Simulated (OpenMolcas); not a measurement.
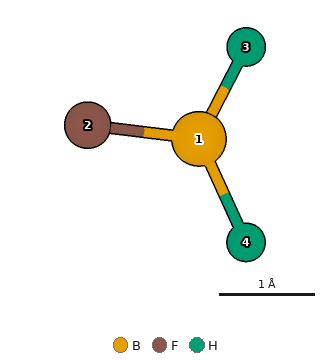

The structure (ball-and-stick view, seen at a tilt; atoms are numbered from 1 in the order of the input).

## Run report: BH$_{2}$F, excited-state calculation (part 1 of 4)

BH$_{2}$F, SMILES BF, computed with CASPT2/ANO-R1, sfX2C (OpenMolcas 26.06).

Some settings of this run were made unusual or wrong on purpose. The geometry comes from this level: PBE0-D4/def2-TZVP.

## The input
```
&GATEWAY
  COORD = geom.xyz
  BASIS = ANO-R1
  GROUP = NoSym

&SEWARD

&RASSCF
  FILEORB = $CurrDir/step2.RasOrb
  SPIN = 1
  NACTEL = 6 0 0
  INACTIVE = 5
  RAS2 = 6
  CIROOT = 6 6 1
  ORBLISTING = Nothing
  ORBAPPEAR = Compact

&CASPT2
  MULTISTATE = all
  IPEA = 3
```

## File geom.xyz
```
4

B     -0.027300    -0.004000    -0.030800
F      1.061200    -0.296700     0.649900
H     -1.012500    -0.649100     0.186200
H      0.034200     0.889600    -0.825600
```

Machine: 1 thread of Intel Xeon @ 2.50GHz (Skylake/Cascade Lake), 176 GiB of memory available, shared host.

Command:
```bash
export MOLCAS_MEM=1860
pymolcas step18.inp > step18.log
```

## What the program printed
```
--- Start Module: gateway ---

                                              &GATEWAY

                       available to each process: 1.9 GB of memory, 1 thread

++    Symmetry information:
      ---------------------

                    Character Table for C1

                             E
                    a        1  x, y, xy, Rz, z, xz, Ry, yz, Rx, I
--

++    Basis set information:
      ----------------------

      Basis set label: B.ANO-R...3S2P1D.

      Electronic valence basis set:
      ------------------
      Associated Effective Charge   5.000000 au
      Associated Actual Charge      5.000000 au
      Nuclear Model: Finite nucleus - Gaussian distribution
        Gaussian exponent, Xi/bohr**(-2):  7.11787E+08

      Shell  nPrim  nBasis  Cartesian Spherical Contaminant
         s      12       3        X
         p       7       2        X
         d       3       1                 X

      Basis set label: F.ANO-R...3S2P1D.

      Electronic valence basis set:
      ------------------
      Associated Effective Charge   9.000000 au
      Associated Actual Charge      9.000000 au
      Nuclear Model: Finite nucleus - Gaussian distribution
        Gaussian exponent, Xi/bohr**(-2):  5.35469E+08

      Shell  nPrim  nBasis  Cartesian Spherical Contaminant
         s      13       3        X
         p       8       2        X
         d       4       1                 X

      Basis set label: H.ANO-R...2S1P.

      Electronic valence basis set:
      ------------------
      Associated Effective Charge   1.000000 au
      Associated Actual Charge      1.000000 au
      Nuclear Model: Finite nucleus - Gaussian distribution
        Gaussian exponent, Xi/bohr**(-2):  2.12482E+09

      Shell  nPrim  nBasis  Cartesian Spherical Contaminant
         s       7       2        X
         p       4       1        X
--

++    Molecular structure info:
      -------------------------

                    ************************************************
                    **** Cartesian Coordinates / bohr, angstrom ****
                    ************************************************

     Center  Label                x              y              z                     x              y              z
        1      B1              -0.051590      -0.007559      -0.058204             -0.027300      -0.004000      -0.030800
        2      F2               2.005377      -0.560682       1.228133              1.061200      -0.296700       0.649900
        3      H3              -1.913348      -1.226621       0.351867             -1.012500      -0.649100       0.186200
        4      H4               0.064629       1.681100      -1.560158              0.034200       0.889600      -0.825600

                    ***************************************
                    *    InterNuclear Distances / bohr    *
                    ***************************************

               1 B1            2 F2            3 H3            4 H4
    1 B1       0.000000
    2 F2       2.488317        0.000000
    3 H3       2.262833        4.070347        0.000000
    4 H4       2.262950        4.070216        4.002883        0.000000

                    *******************************************
                    *    InterNuclear Distances / angstrom    *
                    *******************************************

               1 B1            2 F2            3 H3            4 H4
    1 B1       0.000000
    2 F2       1.316760        0.000000
    3 H3       1.197440        2.153935        0.000000
    4 H4       1.197502        2.153866        2.118235        0.000000

                    **************************************
                    *    Valence Bond Angles / degree    *
                    **************************************
                          Atom centers                 Phi
                      2 F2       1 B1       3 H3       117.82
                      2 F2       1 B1       4 H4       117.81
                      3 H3       1 B1       4 H4       124.37
--

            Nuclear Potential Energy             27.17575846 au

--- Stop Module: gateway /rc=_RC_ALL_IS_WELL_ ---

--- Start Module: seward ---

                                              &SEWARD

                       available to each process: 1.9 GB of memory, 1 thread

               SEWARD will generate:
                  Multipole Moment integrals up to order  2
                  Kinetic Energy integrals
                  Nuclear Attraction integrals (finite nuclei - Gaussian type)
                  One-Electron Hamiltonian integrals
                  Velocity integrals
                  Relativistic X2C integrals
                  Orbital angular momentum around (  1.1138  -0.3209   0.6706 )
                  Velocity quadrupole around (  1.1138  -0.3209   0.6706 )
                  Atomic mean-field integrals
                  Two-Electron Repulsion integrals

                   Integrals are discarded if absolute value <: 1.00E-14
                   Integral cutoff threshold is set to       <: 1.00E-16

            Nuclear Potential Energy             27.17575846 au

      Basis set specifications :
      Symmetry species         a
      Basis functions           38

--- Stop Module: seward /rc=_RC_ALL_IS_WELL_ ---
--- Module seward spent 2 seconds ---

--- Start Module: rasscf ---

                                              &RASSCF

                       available to each process: 1.9 GB of memory, 1 thread

      Header of the ONEINT file:
      --------------------------

      OrdInt status: non-squared

      Cartesian coordinates in angstrom:
      -----------------------------------------------------
      No.  Label        X            Y            Z
      -----------------------------------------------------
       1   B1        -0.02730000  -0.00400000  -0.03080000
       2   F2         1.06120000  -0.29670000   0.64990000
       3   H3        -1.01250000  -0.64910000   0.18620000
       4   H4         0.03420000   0.88960000  -0.82560000
      -----------------------------------------------------
      Nuclear repulsion energy =   27.17575846

++    Wave function specifications:
      -----------------------------

      Number of closed shell electrons          10
      Number of electrons in active shells       6
      Max number of holes in RAS1 space          0
      Max nr of electrons in RAS3 space          0
      Number of inactive orbitals                5
      Number of active orbitals                  6
      Number of secondary orbitals              27
      Spin quantum number                      0.0
      State symmetry                             1
--

++    Orbital specifications:
      -----------------------

      Symmetry species                           1
                                                 a
      Frozen orbitals                            0
      Inactive orbitals                          5
      Active orbitals                            6
      RAS1 orbitals                              0
      RAS2 orbitals                              6
      RAS3 orbitals                              0
      Secondary orbitals                        27
      Deleted orbitals                           0
      Number of basis functions                 38
--

++    CI expansion specifications:
      ----------------------------

      Number of CSFs                           175
      Number of spin combinations              210
      Number of determinants                   400
      Number of root(s) required                 6
      Root chosen for geometry opt.              6
      CI roots used                              1     2     3     4     5     6
      weights                                0.167 0.167 0.167 0.167 0.167 0.167
      highest root included in the CI            6
      max. size of the explicit Hamiltonian    175
--

++    Optimization specifications:
      ----------------------------

      RASSCF algorithm: Conventional
      Maximum number of macro iterations       200
      Maximum number of SX iterations          100
      Threshold for RASSCF energy            1.000E-08
      Threshold for max MO rotation          1.000E-01
      Threshold for max BLB element          1.000E-04
      Level shift parameter                  5.000E-01
      Make Quasi-Newton update
--

      The MO-coefficients are taken from the file:
      step2.RasOrb
      Title: RASSCF average (pseudo-natural) orbitals

      Total molecular charge    0.00

      ************************************************************************************************************************
      *                                            Wave function control section                                             *
      ************************************************************************************************************************

                                         RASSCF iterations: Energy and convergence statistics
                                         ----------------------------------------------------

          iter iter root      energy       change     param      element    value   shift minimum  type update hh:mm:ss
 Nr of preliminary CI iterations:   1
        1   1    3    0  -125.12932385    0.00E+00   2.28E-05    4  20 1  7.87E-06   0.33   0.00    SX    NO    0:00:00
        2   1    3    0  -125.12932385   -4.76E-10   1.73E-05    5   8 1  2.10E-06   0.33   0.00    SX    NO    0:00:00
        3   1    3    0  -125.12932385   -2.20E-10   1.35E-05    5   8 1  1.88E-06   0.33   0.00    SX    NO    0:00:00
        4   1    3    0  -125.12932385   -1.31E-10   1.07E-05    5   8 1  1.63E-06   0.33   0.00    SX    NO    0:00:00
      Convergence after  4 iterations
        5   1    3    0  -125.12932385   -8.43E-11   1.07E-05    5   8 1  1.43E-06   0.33   0.00    SX    NO    0:00:00

      ************************************************************************************************************************
                                                      Wave function printout:
                       occupation of active orbitals, and spin coupling of open shells (u,d: Spin up or down)
      ************************************************************************************************************************

      Note: transformation to natural orbitals
      has been made, which may change the order of the CSFs.

      printout of CI-coefficients larger than  0.05 for root  1
      energy=    -125.458046
      conf/sym  111111     Coeff  Weight
             1  222000  -0.99131 0.98270
             8  u22d00  -0.10697 0.01144

      printout of CI-coefficients larger than  0.05 for root  2
      energy=    -125.193384
      conf/sym  111111     Coeff  Weight
             2  22ud00  -0.99856 0.99712

      printout of CI-coefficients larger than  0.05 for root  3
      energy=    -125.050012
      conf/sym  111111     Coeff  Weight
             3  22u0d0  -0.91021 0.82849
             4  22u00d   0.40515 0.16415

      printout of CI-coefficients larger than  0.05 for root  4
      energy=    -125.044014
      conf/sym  111111     Coeff  Weight
             5  2u2d00  -0.99623 0.99248
            10  u2200d   0.06850 0.00469

      printout of CI-coefficients larger than  0.05 for root  5
      energy=    -125.022501
      conf/sym  111111     Coeff  Weight
             1  222000   0.10873 0.01182
             7  2u200d  -0.18983 0.03604
             8  u22d00  -0.95639 0.91468
            41  022200   0.15426 0.02379
            54  uu2d0d   0.10175 0.01035

      printout of CI-coefficients larger than  0.05 for root  6
      energy=    -125.007985
      conf/sym  111111     Coeff  Weight
             3  22u0d0  -0.40607 0.16489
             4  22u00d  -0.90396 0.81714
            51  u2ud0d   0.10639 0.01132

      Natural orbitals and occupation numbers for root  1
      sym 1:   1.993688   1.995828   1.998984   0.007669   0.000739   0.003092

      Natural orbitals and occupation numbers for root  2
      sym 1:   1.999196   1.997315   1.000000   1.000376   0.000938   0.002174

      Natural orbitals and occupation numbers for root  3
      sym 1:   1.995809   1.996857   1.000001   0.005397   0.999308   0.002629

      Natural orbitals and occupation numbers for root  4
      sym 1:   1.994223   1.004975   1.999312   0.994955   0.000349   0.006186

      Natural orbitals and occupation numbers for root  5
      sym 1:   1.329033   1.958571   1.999372   0.671101   0.000724   0.041198

      Natural orbitals and occupation numbers for root  6
      sym 1:   1.993166   1.996760   1.000000   0.009111   0.001730   0.999233

      ************************************************************************************************************************
      *                                                    Final results                                                     *
      ************************************************************************************************************************

++    Final optimization conditions:
      ------------------------------

      Average CI energy                            -125.12932385
      RASSCF energy for state  6                   -125.00798537
      Super-CI energy                                -0.00000000
      RASSCF energy change                           -0.00000000
      Max change in MO coefficients              -1.520E-05
      Max non-diagonal density matrix element     1.073E-05
      Maximum BLB matrix element                  1.429E-06
      (orbital pair   5,   8 in symmetry   1)
      Norm of electronic gradient            1.219E-01
--

      Final state energy(ies):
      ------------------------

::    RASSCF root number  1 Total energy:   -125.45804600
::    RASSCF root number  2 Total energy:   -125.19338413
::    RASSCF root number  3 Total energy:   -125.05001210
::    RASSCF root number  4 Total energy:   -125.04401446
::    RASSCF root number  5 Total energy:   -125.02250102
::    RASSCF root number  6 Total energy:   -125.00798537
      Von Neumann Entropy (Root   1) =  0.05771

      Mulliken population analysis for root number:  1
      -----------------------------------------------

++    Molecular charges:
      ------------------

      Mulliken charges per centre
      ---------------------------

                B1      F2      H3      H4
      Total    4.7436  9.2646  0.9959  0.9959

      N-E      0.2564 -0.2646  0.0041  0.0041

      Total electronic charge=   16.000000

      Total            charge=   -0.000000
--

      Expectation values of various properties for root number:  1
      -----------------------------------------------------------

++    Molecular properties:
      ---------------------

      Charge (e):
                      =   -0.0000
      Dipole Moment (debye):
      Origin of the operator (angstrom)=    0.5894   -0.1698    0.3549
                   X= -7.5167E-01               Y=  2.0184E-01               Z= -4.6974E-01           Total=  9.0907E-01
      Quadrupole Moment (debye*angstrom):
      Origin of the operator (angstrom)=    0.5894   -0.1698    0.3549
                  XX= -1.2267E+01              XY= -2.5817E-01              XZ= -3.8000E-01              YY= -1.1595E+01
                  YZ=  7.7481E-01              ZZ= -1.1495E+01
      In traceless form (debye*angstrom)
                  XX= -7.2202E-01              XY= -3.8725E-01              XZ= -5.7000E-01              YY=  2.8618E-01
                  YZ=  1.1622E+00              ZZ=  4.3584E-01
--

      LoProp population analysis for root number:  1
      -----------------------------------------------

++    LoProp analysis:
      ----------------

++    Static properties:
      ------------------

      LoProp Charges per center

                   B1       F2       H3       H4
      Nuclear      5.0000   9.0000   1.0000   1.0000
      Electronic  -4.9843  -9.2403  -0.8877  -0.8877

      Total        0.0157  -0.2403   0.1123   0.1123
--

      Natural Bond Order analysis for root number:  1

++    Natural Bond Order analysis
      ---------------------------
      Based on LoProp computed density
      -------------------------------------------------------------------------------------
      Atom A       Atom B       Bond Order | Atom A       Atom B       Bond Order
        B1           H3             0.829  |   B1           H4             0.831
      -------------------------------------------------------------------------------------
      NBO located      3.321 electrons involved in    2 bonds.
      NBO located      0.978 non-bonded electrons on atom B1
      NBO located      1.000 non-bonded electrons on atom F2
      NBO located      0.935 non-bonded electrons on atom F2
      The remaining    2.999 electrons are to be considered as diffuse
--

--

      Von Neumann Entropy (Root   2) =  1.01832

      Mulliken population analysis for root number:  2
      -----------------------------------------------

++    Molecular charges:
      ------------------

      Mulliken charges per centre
      ---------------------------

                B1      F2      H3      H4
      Total    5.2618  9.1737  0.7823  0.7823

      N-E     -0.2618 -0.1737  0.2177  0.2177

      Total electronic charge=   16.000000

      Total            charge=   -0.000000
--

      Expectation values of various properties for root number:  2
      -----------------------------------------------------------

++    Molecular properties:
      ---------------------
```

Run time: the OpenMolcas run behind this (4 atoms in its input) needed 11 s (wall time) on one thread of Intel Xeon Platinum 8259CL (Skylake/Cascade Lake). The machine was shared with other jobs.
